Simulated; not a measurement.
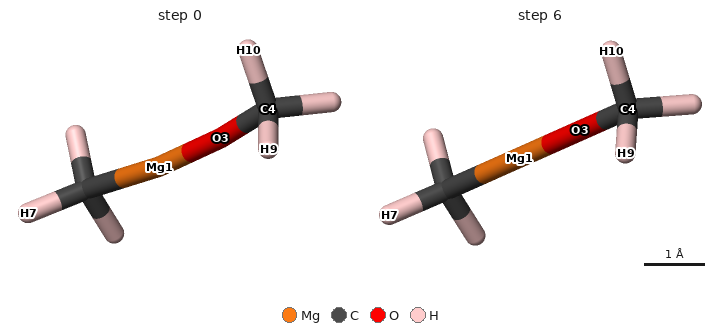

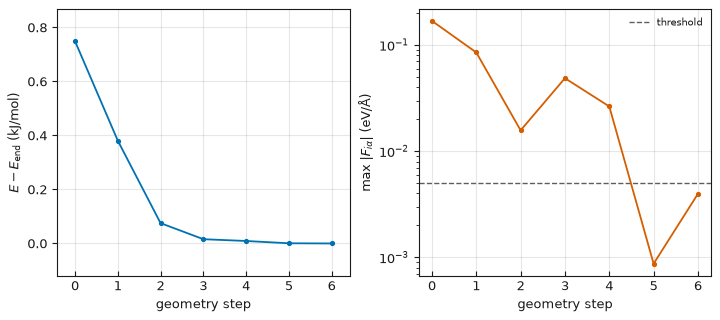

First and last geometry of a relaxation of C₂H₆MgO, with the history of the run. Style: stick. Shown from a free direction.

It is one of the separated products of a reaction.

Level of theory: RKS PBE0-D4/def2-TZVP.

Input file:
```yaml
crystal:
  periodic: [false, false, false]
  atoms:
    - {symbol: Mg, position_ang: [0.151097, -0.237177, 0.546729]}
    - {symbol: C, position_ang: [0.576484, -1.693248, 1.959830]}
    - {symbol: O, position_ang: [-0.183609, 1.121683, -0.542843]}
    - {symbol: C, position_ang: [-0.409021, 2.250764, -1.293982]}
    - {symbol: H, position_ang: [-0.282250, -2.350696, 2.130683]}
    - {symbol: H, position_ang: [0.850177, -1.262855, 2.927907]}
    - {symbol: H, position_ang: [1.409499, -2.329146, 1.642793]}
    - {symbol: H, position_ang: [-1.405181, 2.678263, -1.104276]}
    - {symbol: H, position_ang: [-0.350451, 2.042588, -2.373437]}
    - {symbol: H, position_ang: [0.325089, 3.042485, -1.081074]}
basis:
  gaussian: {orbitals: def2-TZVP}
hamiltonian: {xc: pbe0, dispersion: d4}
relax: {f_tol: 0.005, max_steps: 200}
```

Command:
```bash
dft run in.yaml --threads 4 --pin off --events-out ev --progress --plain --max-ram 9574MiB
```

What do the curves and the structures tell?

It converged. The energy falls by 0.75 kJ/mol in 6 geometry steps. The largest force component goes from 0.17 to 0.004 eV/Å. The atom that moves furthest after the best rigid fit is Mg1 (0.16 Å). By element the largest moves are Mg 0.16 Å, O 0.13 Å, H 0.11 Å, C 0.01 Å. Near-neighbour distances that change, for instance: Mg1–O3 1.774 → 1.767 Å. Bond angles that change, for instance: C2–Mg1–O3 174.6° → 180.0°, Mg1–O3–C4 174.8° → 180.0°. The run took 12 s on 4 threads of Arm Neoverse V2, on a shared host.

```tsv
step	E − E(0), kJ/mol	largest force component, eV/Å
0	0.00	0.1688
1	-0.37	0.0851
2	-0.67	0.0157
3	-0.73	0.0487
4	-0.74	0.0264
5	-0.75	0.0009
6	-0.75	0.0040
```
